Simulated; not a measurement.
# Na + ClLi (NaLiCl) radical: an exchange reaction of three atoms

How does the energy of Na + ClLi (the system Na + ClLi), spin multiplicity 2 change over two coordinates at once? A grid of runs gives the map.

Computed with an electronic-structure code. Level: UKS PBE0-D4/def2-SVPD.

## (1) Plan of the scan

- distance Na1–Cl2: 17 values from 2.144 to 3.744 Å
- distance Cl2–Li3: 17 values from 1.840 to 3.440 Å

Nothing else is relaxed (the angle Na1–Cl2–Li3 is fixed at 180 degrees). Energies count from Na far from the relaxed ClLi (each part in its own basis).

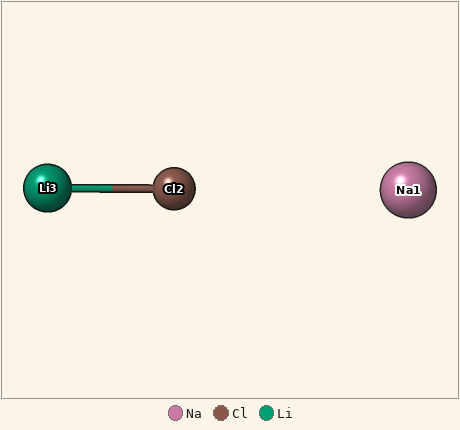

The geometry at distance Na1–Cl2 = 3.489 Å, distance Cl2–Li3 = 1.884 Å.

Of the runs on the grid, 3 are shown in the steps below; the others differ only in the two coordinates.

## (2) Grid point distance Na1–Cl2 = 3.489 Å, distance Cl2–Li3 = 1.884 Å

The input, input.yaml:

```yaml
crystal:
  periodic: [false, false, false]
  atoms:
    - { symbol: Na, position_ang: [-3.489, 0.0, 0.0] }
    - { symbol: Cl, position_ang: [0.0, 0.0, 0.0] }
    - { symbol: Li, position_ang: [1.884, 0.0, 0.0] }
magnetization:
  spin_polarized: true
  initial_magnetization: 1
basis:
  gaussian: { orbitals: def2-SVPD }
hamiltonian:
  xc: pbe0
  dispersion: d4
output:
  forces: true
```

The run is started by

```console
$ dft run input.yaml --threads 1 --pin off --max-ram 2560MiB --backend cpu --events-out ev --progress --plain --runs-dir out
```

Log:

```text
Warning: RAYON_NUM_THREADS=1 ignored (pool sized by the plan → 1); use --threads N
Engine: dft, aarch64-unknown-linux-gnu
Functional definition: PBE0
  parameter a = 0.25
  parameter kappa = 0.804
  parameter beta = 0.06672455060314922
  exchange = (1 - a)*pbe_x(kappa = kappa, mu = beta*pi^2/3) + a*exact_x
  correlation = pbe_c(beta = beta)
571 factors; integrals over basis functions are off by at most 3.6e-4 eV
mean field evaluation 1: about -17130.7571 eV, gradient 1.5e1 eV
mean field evaluation 2: about -17130.8455 eV, gradient 1.6e1 eV
mean field evaluation 4: about -17132.2910 eV, gradient 4.9e-1 eV
mean field evaluation 8: about -17132.3216 eV, gradient 2.6e-2 eV
mean field evaluation 16: about -17132.3217 eV, gradient 2.1e-5 eV
mean field evaluation 32: about -17132.3217 eV, gradient 4.5e-6 eV
mean field -17132.32166479 eV, -629.6012084764 hartree, gradient 2.2e-5 eV, S^2 0.750043; 3 other end points of the search recorded, 0 dependent functions left out
the calculation of the forces begins
reference -17132.32171596 eV, -629.6012103567 hartree; 16, 15 occupied and 41, 42 virtual orbitals, 571 factors
Total energy: -17132.38469153 eV, -629.6035246662 hartree
Atom 0 at    -3.489000     0.000000     0.000000 Å, force     0.162322     0.000000     0.000000 eV/Å
Atom 1 at     0.000000     0.000000     0.000000 Å, force    -2.126223    -0.000000    -0.000000 eV/Å
Atom 2 at     1.884000     0.000000     0.000000 Å, force     1.963901     0.000000     0.000000 eV/Å
Dipole moment:     1.851998    -0.000000    -0.000000 e Å
```

It took 5.4 s on 1 thread of Arm Neoverse V2, shared host; peak memory 0.14 GiB.

On the map this point reads −7 kJ/mol.

## (3) Point distance Na1–Cl2 = 2.591 Å, distance Cl2–Li3 = 2.104 Å

The input, input.yaml:

```yaml
crystal:
  periodic: [false, false, false]
  atoms:
    - { symbol: Na, position_ang: [-2.591, 0.0, 0.0] }
    - { symbol: Cl, position_ang: [0.0, 0.0, 0.0] }
    - { symbol: Li, position_ang: [2.104, 0.0, 0.0] }
magnetization:
  spin_polarized: true
  initial_magnetization: 1
basis:
  gaussian: { orbitals: def2-SVPD }
hamiltonian:
  xc: pbe0
  dispersion: d4
output:
  forces: true
```

The run is started by

```console
$ dft run input.yaml --threads 1 --pin off --max-ram 2560MiB --backend cpu --events-out ev --progress --plain --runs-dir out
```

Log, cut to the lines that bear on the results:

```text
Warning: RAYON_NUM_THREADS=1 ignored (pool sized by the plan → 1); use --threads N
[...]
[... 1 set-up line as earlier in the session ...]
[...]
571 factors; integrals over basis functions are off by at most 7.4e-4 eV
[...]
mean field -17132.70529313 eV, -629.6153065580 hartree, gradient 1.6e-5 eV, S^2 0.750246; 3 other end points of the search recorded, 0 dependent functions left out
[...]
reference -17132.70532794 eV, -629.6153078369 hartree; 16, 15 occupied and 41, 42 virtual orbitals, 571 factors
Total energy: -17132.73807149 eV, -629.6165111402 hartree
Atom 0 at    -2.591000     0.000000     0.000000 Å, force     0.057331    -0.000000    -0.000000 eV/Å
Atom 1 at     0.000000     0.000000     0.000000 Å, force    -0.173715     0.000000     0.000000 eV/Å
Atom 2 at     2.104000     0.000000     0.000000 Å, force     0.116383    -0.000000    -0.000000 eV/Å
Dipole moment:     0.359517    -0.000000    -0.000000 e Å
```

It took 5.5 s on 1 thread of Arm Neoverse V2, shared host; peak memory 0.14 GiB.

Energy on the map's scale: −41 kJ/mol.

## (4) The run at distance Na1–Cl2 = 2.144 Å, distance Cl2–Li3 = 2.941 Å

The input, input.yaml:

```yaml
crystal:
  periodic: [false, false, false]
  atoms:
    - { symbol: Na, position_ang: [-2.144, 0.0, 0.0] }
    - { symbol: Cl, position_ang: [0.0, 0.0, 0.0] }
    - { symbol: Li, position_ang: [2.941, 0.0, 0.0] }
magnetization:
  spin_polarized: true
  initial_magnetization: 1
basis:
  gaussian: { orbitals: def2-SVPD }
hamiltonian:
  xc: pbe0
  dispersion: d4
output:
  forces: true
```

The run is started by

```console
$ dft run input.yaml --threads 1 --pin off --max-ram 2560MiB --backend cpu --events-out ev --progress --plain --runs-dir out
```

Log, cut to the lines that bear on the results:

```text
Warning: RAYON_NUM_THREADS=1 ignored (pool sized by the plan → 1); use --threads N
[...]
[... 1 set-up line as earlier in the session ...]
[...]
571 factors; integrals over basis functions are off by at most 5.7e-4 eV
[...]
mean field -17131.80332082 eV, -629.5821596868 hartree, gradient 9.9e-6 eV, S^2 0.750294; 3 other end points of the search recorded, 0 dependent functions left out
[...]
reference -17131.80336011 eV, -629.5821611305 hartree; 16, 15 occupied and 41, 42 virtual orbitals, 571 factors
Total energy: -17131.86941496 eV, -629.5845886016 hartree
Atom 0 at    -2.144000     0.000000     0.000000 Å, force    -2.730680    -0.000000     0.000000 eV/Å
Atom 1 at     0.000000     0.000000     0.000000 Å, force     3.221972     0.000000    -0.000000 eV/Å
Atom 2 at     2.941000     0.000000     0.000000 Å, force    -0.491292    -0.000000     0.000000 eV/Å
Dipole moment:    -1.500015     0.000000    -0.000000 e Å
```

Wall time 5.7 s (1 thread of Arm Neoverse V2, shared host); peak memory 0.14 GiB.

Energy on the map's scale: 42 kJ/mol.

## (5) The map

289 points were computed. Energies in kJ/mol, from Na far from the relaxed ClLi (each part in its own basis); the table lists every other line.

```tsv
distance Cl2–Li3 (Å) ↓, distance Na1–Cl2 (Å) →	2.144	2.251	2.408	2.591	2.794	3.012	3.245	3.489	3.744
3.440	63	44	35	42	58	78	97	116	133
3.185	54	34	24	29	44	61	78	94	110
2.941	42	22	11	14	26	41	55	70	83
2.708	30	9	−4	−2	8	20	32	45	55
2.490	16	−6	−20	−21	−13	−2	7	17	26
2.287	5	−19	−34	−36	−30	−22	−15	−7	−1
2.104	4	−21	−38	−41	−37	−31	−26	−21	−16
1.947	18	−7	−25	−31	−28	−24	−21	−17	−13
1.840	44	18	−1	−8	−7	−3	−1	3	6
```

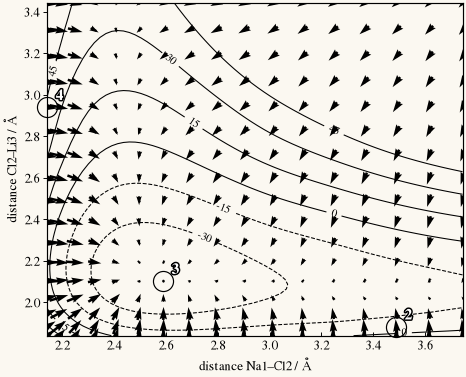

The map; numbers mark the steps of this session that print a point's run. Drawn: contour lines labelled in kJ/mol, dots at the grid points, arrows along the force (downhill), longer where it is stronger. Between grid points the surface is interpolated.

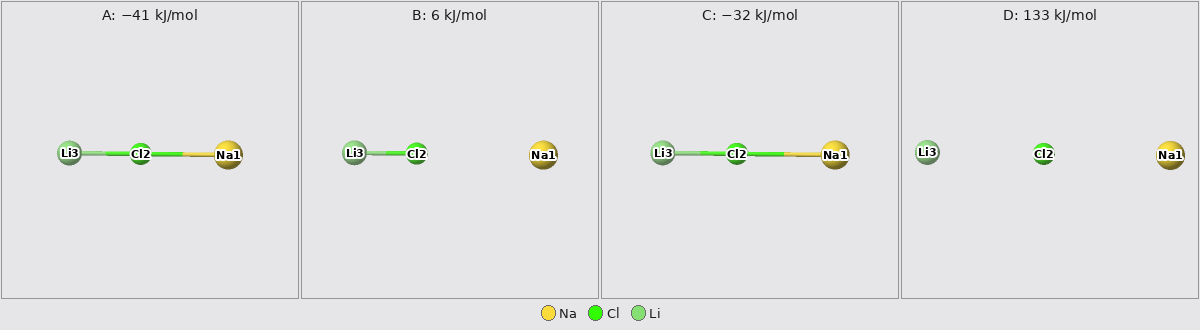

Structures on the grid, at one scale: A at distance Na1–Cl2 = 2.591 Å, distance Cl2–Li3 = 2.104 Å; B at distance Na1–Cl2 = 3.744 Å, distance Cl2–Li3 = 1.840 Å; C at distance Na1–Cl2 = 2.901 Å, distance Cl2–Li3 = 2.193 Å; D at distance Na1–Cl2 = 3.744 Å, distance Cl2–Li3 = 3.440 Å.

On the same grid, largest force on an atom (eV/Å):

```tsv
distance Cl2–Li3 (Å) ↓, distance Na1–Cl2 (Å) →	2.144	2.251	2.408	2.591	2.794	3.012	3.245	3.489	3.744
3.440	2.92	1.56	0.38	0.68	0.93	0.89	0.83	0.77	0.84
3.185	3.10	1.76	0.62	0.59	0.83	0.79	0.88	0.96	1.04
2.941	3.22	1.91	0.79	0.68	0.77	0.87	0.97	1.08	1.17
2.708	3.44	2.14	1.03	0.82	0.92	1.03	1.13	1.24	1.34
2.490	3.58	2.29	1.19	0.88	0.98	1.10	1.21	1.33	1.44
2.287	3.39	2.11	1.02	0.62	0.72	0.84	0.96	1.09	1.21
2.104	3.07	1.75	0.59	0.17	0.31	0.26	0.23	0.35	0.41
1.947	3.18	1.84	1.58	1.47	1.57	1.42	1.29	1.25	1.20
1.840	3.34	3.26	3.15	3.04	3.07	2.93	2.87	2.87	2.83
```

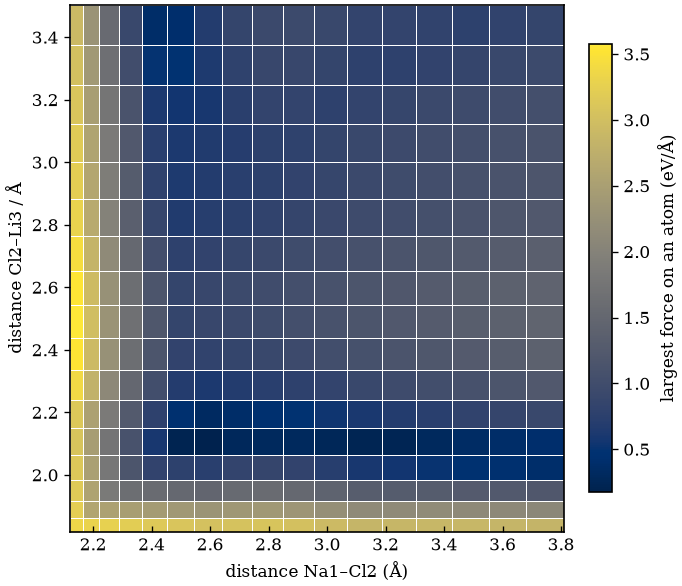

The largest force on an atom over the grid. In the figure: one coloured cell a grid point.

## (6) What came out

| quantity | value |
| --- | --- |
| lowest point | distance Na1–Cl2 = 2.591 Å, distance Cl2–Li3 = 2.104 Å, −41 kJ/mol |
| highest computed point | distance Na1–Cl2 = 3.744 Å, distance Cl2–Li3 = 3.440 Å, 174 kJ/mol above the lowest |
| largest force on an atom (eV/Å) | 0.17 at distance Na1–Cl2 = 2.591 Å, distance Cl2–Li3 = 2.104 Å to 3.58 at distance Na1–Cl2 = 2.144 Å, distance Cl2–Li3 = 2.490 Å; 0.17 at the lowest point |
| time for the whole task | 30 min on 1 thread, shared host |

The lowest computed point is at distance Na1–Cl2 = 2.591 Å, distance Cl2–Li3 = 2.104 Å, −41 kJ/mol from Na far from the relaxed ClLi (each part in its own basis). No other kind of well shows on this grid. The highest computed point, distance Na1–Cl2 = 3.744 Å, distance Cl2–Li3 = 3.440 Å, lies 174 kJ/mol above the lowest. Round the minimum the valley is somewhat tilted: raising distance Na1–Cl2 shifts the best value of distance Cl2–Li3 downwards (coupling k₁₂/√(k₁₁k₂₂) about 0.1).
